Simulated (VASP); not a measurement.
# Zr on the Cu site in a supercell of Cu, part 3 of 4

Wanted: what Zr on the Cu site costs in Cu and how the lattice relaxes round it.

VASP 6.6.1, plane waves and PAW; the level of theory is named at each step.

So far. Step 2 (The host at zero pressure): The run ended after 3 ionic steps, 0.008 eV below its first step, once forces and stress met EDIFFG = -0.02. Step 3 (The supercell without the defect): The host is treated as a metal, as its relaxation found a gap under 0.3 eV or none, and only the neutral defect is run.

### 4. Reference Zr

This step: PBEsol; plane waves and PAW (Zr_sv) (VASP 6.6.1).

System of this step: Zr. Symmetry: P6_3/mmc, No. 194, hexagonal system. The conventional cell has a = 3.230 Å, b = 3.230 Å, c = 5.145 Å, α = 90.00°, β = 90.00°, γ = 120.00°. Nearest to Zr lie 12 Zr at 3.18 to 3.23 Å.

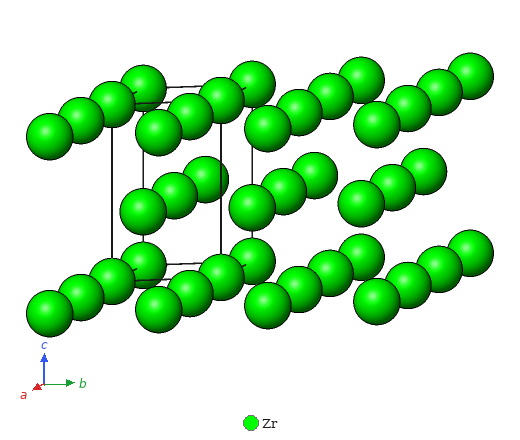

The cell of this step (zirconium green). 3×3×1 cells are drawn. Some periodic images of atoms are drawn too.

The reference for Zr is its crystal, relaxed at the cutoff of the large cell.

Input file INCAR:

```
SYSTEM = Zr
PREC = Normal
ENCUT = 300
EDIFF = 1E-05
NELM = 120
ISMEAR = 1
SIGMA = 0.1
LREAL = Auto
ALGO = Fast
GGA = PS
NBANDS = 18
LASPH = .TRUE.
LORBIT = 11
LWAVE = .FALSE.
LCHARG = .FALSE.
KPAR = 4
IBRION = 2
NSW = 25
ISIF = 3
EDIFFG = -0.02
POTIM = 0.4
```

Input file POSCAR:

```
Zr
1.0
    3.2300000000      0.0000000000      0.0000000000
   -1.6150000000      2.7972620542      0.0000000000
    0.0000000000      0.0000000000      5.1453900000
Zr
2
Direct
    0.0000000000      0.0000000000      0.0000000000
    0.3333333333      0.6666666667      0.5000000000
```

Input file KPOINTS:

```
Automatic mesh
0
Gamma
9 9 5
0 0 0
```

Potentials, in the order of the species: Zr_sv (PBE family, release 64).

Started as:

```bash
$ mpirun -np 4 vasp_std
```

Log:

```text
[banner, memory and clock lines left out]
running    4 mpi-ranks, on    1 nodes
 distrk:  each k-point on    1 cores,    4 groups
 distr:  one band on    1 cores,    1 groups

 POSCAR found type information on POSCAR Zr
 POSCAR found :  1 types and       2 ions
|                                                                             |
|               ----> ADVICE to this user running VASP <----                  |
|                                                                             |
|     You have a (more or less) 'small supercell' and for smaller cells       |
|     it is recommended to use the reciprocal-space projection scheme!        |
|     The real-space optimization is not efficient for small cells and it     |
|     is also less accurate ...                                               |
|     Therefore, set LREAL=.FALSE. in the INCAR file.                         |
|                                                                             |

 [... a notice as in an earlier step ...]

 LDA part: xc-table for (Slater+PW92), standard interpolation
 POSCAR, INCAR and KPOINTS ok, starting setup
 FFT: planning ... GRIDC
 FFT: planning ... GRID_SOFT
 FFT: planning ... GRID
 WAVECAR not read
 entering main loop
       N       E                     dE             d eps       ncg     rms          rms(c)
DAV:   1     0.148383710588E+03    0.14838E+03   -0.10191E+04  1296   0.904E+02
DAV:   2    -0.941560808355E+01   -0.15780E+03   -0.15542E+03  1610   0.298E+02
DAV:   3    -0.188217797451E+02   -0.94062E+01   -0.93584E+01  2234   0.519E+01
DAV:   4    -0.189914316555E+02   -0.16965E+00   -0.16949E+00  1594   0.695E+00
DAV:   5    -0.189954957410E+02   -0.40641E-02   -0.40626E-02  1804   0.757E-01    0.150E+01
RMM:   6    -0.182833869917E+02    0.71211E+00   -0.91789E-01  1323   0.679E+00    0.614E+00
RMM:   7    -0.181208768979E+02    0.16251E+00   -0.90746E-01  1347   0.551E+00    0.115E+00
RMM:   8    -0.181309423356E+02   -0.10065E-01   -0.11210E-01  1507   0.236E+00    0.702E-01
RMM:   9    -0.181340269624E+02   -0.30846E-02   -0.40526E-02  1623   0.114E+00    0.382E-01
RMM:  10    -0.181330608617E+02    0.96610E-03   -0.10167E-02  1416   0.838E-01    0.131E-01
RMM:  11    -0.181332297575E+02   -0.16890E-03   -0.30017E-03  1679   0.297E-01    0.308E-02
RMM:  12    -0.181333183890E+02   -0.88631E-04   -0.91549E-04  1737   0.136E-01    0.204E-02
RMM:  13    -0.181333509017E+02   -0.32513E-04   -0.29643E-04  1576   0.844E-02    0.709E-03
RMM:  14    -0.181333666048E+02   -0.15703E-04   -0.14830E-04  1409   0.549E-02    0.162E-03
RMM:  15    -0.181333716805E+02   -0.50757E-05   -0.59986E-05  1154   0.370E-02
   1 F= -.18133372E+02 E0= -.18132844E+02  d E =-.181334E+02
 curvature:   0.00 expect dE= 0.000E+00 dE for cont linesearch  0.000E+00
 trial: gam= 0.00000 g(F)=  0.610E-47 g(S)=  0.644E-01 ort = 0.000E+00 (trialstep = 0.100E+01)
 search vector abs. value=  0.644E-01
 bond charge predicted
       N       E                     dE             d eps       ncg     rms          rms(c)
DAV:   1    -0.189246970536E+02   -0.79133E+00   -0.25177E+01  1530   0.463E+01    0.927E+00
RMM:   2    -0.182004703534E+02    0.72423E+00   -0.16123E+00  1403   0.112E+01    0.237E+00
RMM:   3    -0.181019614126E+02    0.98509E-01   -0.93357E-01  1450   0.649E+00    0.185E+00
RMM:   4    -0.181368000910E+02   -0.34839E-01   -0.19341E-01  1671   0.212E+00    0.210E-01
RMM:   5    -0.181453362070E+02   -0.85361E-02   -0.60702E-02  1696   0.127E+00    0.386E-01
RMM:   6    -0.181490245945E+02   -0.36884E-02   -0.15474E-02  1639   0.775E-01    0.178E-01
RMM:   7    -0.181493535295E+02   -0.32893E-03   -0.79775E-03  1715   0.513E-01    0.769E-02
RMM:   8    -0.181496425446E+02   -0.28902E-03   -0.26558E-03  1817   0.223E-01    0.801E-02
RMM:   9    -0.181497315129E+02   -0.88968E-04   -0.81357E-04  1753   0.132E-01    0.847E-02
RMM:  10    -0.181497461999E+02   -0.14687E-04   -0.43111E-04  1575   0.152E-01    0.204E-02
RMM:  11    -0.181497740377E+02   -0.27838E-04   -0.24357E-04  1480   0.770E-02    0.107E-02
RMM:  12    -0.181497865681E+02   -0.12530E-04   -0.95245E-05  1276   0.477E-02    0.299E-03
RMM:  13    -0.181497937480E+02   -0.71799E-05   -0.59719E-05  1019   0.367E-02
   2 F= -.18149794E+02 E0= -.18149420E+02  d E =-.164221E-01
[...]
3 F= -.18155356E+02 E0= -.18154760E+02  d E =-.219843E-01
[...]
4 F= -.18155348E+02 E0= -.18154757E+02  d E =-.219762E-01
[...]
5 F= -.18155321E+02 E0= -.18154736E+02  d E =-.219489E-01
[...]
6 F= -.18155970E+02 E0= -.18155456E+02  d E =-.649358E-03
[...]
7 F= -.18156193E+02 E0= -.18155794E+02  d E =-.872198E-03
[...]
8 F= -.18156210E+02 E0= -.18155806E+02  d E =-.172380E-04
 trial-energy change:   -0.000017  1 .order    0.000031   -0.000153    0.000215
 step:   0.6915(harm=  0.4773)  dis= 0.00000  next Energy=   -18.156250 (dE=-0.568E-04)
 bond charge predicted
       N       E                     dE             d eps       ncg     rms          rms(c)
DAV:   1    -0.181566285638E+02   -0.42001E-03   -0.10588E-02  1642   0.937E-01    0.190E-01
RMM:   2    -0.181562737341E+02    0.35483E-03   -0.79303E-04  1390   0.251E-01    0.569E-02
RMM:   3    -0.181562127576E+02    0.60976E-04   -0.47725E-04  1429   0.153E-01    0.432E-02
RMM:   4    -0.181562345096E+02   -0.21752E-04   -0.11720E-04  1224   0.533E-02    0.125E-02
RMM:   5    -0.181562379860E+02   -0.34764E-05   -0.40312E-05  1046   0.374E-02
   9 F= -.18156238E+02 E0= -.18155835E+02  d E =-.452515E-04
 curvature:  -0.22 expect dE=-0.870E-06 dE for cont linesearch -0.285E-08
 trial: gam= 0.01284 g(F)=  0.528E-49 g(S)=  0.398E-05 ort =-0.133E-05 (trialstep = 0.105E+01)
 search vector abs. value=  0.397E-05
 reached required accuracy - stopping structural energy minimisation
```

Run time: 23 s. Hardware: 4 MPI ranks of Intel Xeon Platinum 8259CL at 2.50GHz (Skylake/Cascade Lake), shared host; peak memory 0.47 GiB.

Parts of OUTCAR (step 4):

```text
  LATTYP: Found a hexagonal cell.
 ALAT       =     3.2300000000
 C/A-ratio  =     1.5930000000

 Subroutine GETGRP returns: Found 24 space group operations
 (whereof 12 operations were pure point group operations)

The static configuration has the point symmetry D_3h.
 The point group associated with its full space group is D_6h.

 Found     36 irreducible k-points:

   k-points           NKPTS =     36   k-points in BZ     NKDIM =     36   number of bands    NBANDS=     18

   dimension x,y,z NGX =    14 NGY =   14 NGZ =   24
   dimension x,y,z NGXF=    28 NGYF=   28 NGZF=   48

   ENCUT  =  300.0 eV  22.05 Ry    4.70 a.u.   4.56  4.56  7.27*2*pi/ulx,y,z

   NELECT =      24.0000    total number of electrons

 E-fermi :   9.3574

 k-point     1 :       0.0000    0.0000    0.0000
  band No.  band energies     occupation
    ...
      6     -16.7972      2.00000
      7     -16.7757      2.00000
      8     -16.7757      2.00000
      9       3.6412      2.00000
     10       6.1965      2.00000
     11      10.2304     -0.00000
     12      10.2304     -0.00000
     13      10.2366     -0.00000
     14      10.5771     -0.00000
     15      10.9312     -0.00000
    ...

 k-point     2 :       0.1111    0.0000    0.0000
  band No.  band energies     occupation
    ...
      6     -16.8791      2.00000
      7     -16.8143      2.00000
      8     -16.7900      2.00000
      9       4.0020      2.00000
     10       6.5268      2.00000
     11       9.5360     -0.02991
     12       9.8939     -0.00000
     13      10.5724     -0.00000
     14      10.5787     -0.00000
     15      10.8110     -0.00000
    ...

  Total        0.0063075      0.0063075     -0.0112607      0.0000000     -0.0000000      0.0000000
  in kB        0.2263408      0.2263408     -0.4040847      0.0000000     -0.0000000      0.0000000
  external PRESSURE =       0.0161989 kB  Pullay stress =       0.0000000 kB

  energy-cutoff  :      300.00
  volume of cell :       44.65
      direct lattice vectors                 reciprocal lattice vectors
     3.171213584  0.000000000  0.000000000     0.315336692  0.182059724 -0.000000000
    -1.585606792  2.746351525  0.000000000    -0.000000000  0.364119448 -0.000000000
     0.000000000  0.000000000  5.126505773    -0.000000000 -0.000000000  0.195064639

 POSITION                                       TOTAL-FORCE (eV/Angst)
 -----------------------------------------------------------------------------------
      0.00000      0.00000      0.00000        -0.000000     -0.000000     -0.000000
     -0.00000      1.83090      2.56325         0.000000      0.000000      0.000000
 -----------------------------------------------------------------------------------
    total drift:                                0.000000     -0.000000     -0.000000

  FREE ENERGIE OF THE ION-ELECTRON SYSTEM (eV)
  ---------------------------------------------------
  free  energy   TOTEN  =       -18.1562379860 eV

  energy  without entropy=      -18.1550280906  energy(sigma->0) =      -18.15583469

 total charge
# of ion       s       p       d       tot
------------------------------------------
    1        2.238   5.955   1.672   9.866
    2        2.238   5.955   1.672   9.866
--------------------------------------------------
tot          4.477  11.910   3.345  19.731

[... 1 part as in an earlier step ...]

[... 7 further parts left out ...]
```

The k-mesh is coarse for a metal. The run keeps the 24 symmetry operations of its start, so it cannot find a distortion of lower symmetry.

Step by step:

```csv
step,energy less that of the first step (eV),largest force (eV/Å),pressure (GPa),volume (Å³)
1,0.0000,0.0000,-3.60,46.49
2,-0.0164,0.0000,2.06,43.73
3,-0.0220,0.0000,-0.02,44.63
4,-0.0220,0.0000,0.03,44.59
5,-0.0219,0.0000,0.12,44.55
6,-0.0226,0.0000,0.20,44.56
7,-0.0228,0.0000,0.17,44.56
8,-0.0228,0.0000,-0.24,44.70
9,-0.0229,0.0000,0.00,44.65
```

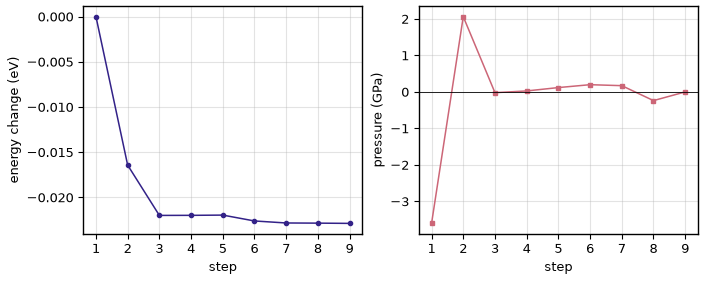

Energy and pressure along the relaxation.

```csv
"conventional cell, symmetrised",before,after,change
a (Å),3.230,3.171,-1.8 %
b (Å),3.230,3.171,-1.8 %
c (Å),5.145,5.127,-0.4 %
volume (Å³/atom),23.24,22.32,-4.0 %
```

Final coordinates:

```xyz
2
Lattice="3.1712 0.0000 0.0000 -1.5856 2.7464 0.0000 0.0000 0.0000 5.1265" Properties=species:S:1:pos:R:3 pbc="T T T"
Zr    0.0000    0.0000    0.0000
Zr    0.0000    1.8309    2.5633
```

Numbers from this step:

* electronic cycles: 69
* electrons: 24
* free energy (TOTEN): -18.16 eV
* energy at zero smearing: -18.16 eV
* Fermi energy: 9.357 eV

The run ended after 9 ionic steps, 0.023 eV below its first step, once forces and stress met EDIFFG = -0.02.

Energy at zero smearing: -18.15583 eV.

(Part 3 of 4 ends here.)

[Lines on the potential files, build, host, timing and source positions are cut from VASP's logs without a mark.]

[Logs are printed without paths, hosts, clocks, repeated set-up lines and the standing remarks that a program may print on its own settings, such as how far it seeks lower states.]

[Hosts, paths, dates, database ids (printed as entryN), source tags and the programs' standing remarks are cut or masked in the printed files.]

[Runs that stopped without an error message from VASP are left out.]

[In band tables of VASP the shares of atoms and orbitals are scaled to a sum of 1 inside the atoms' spheres.]
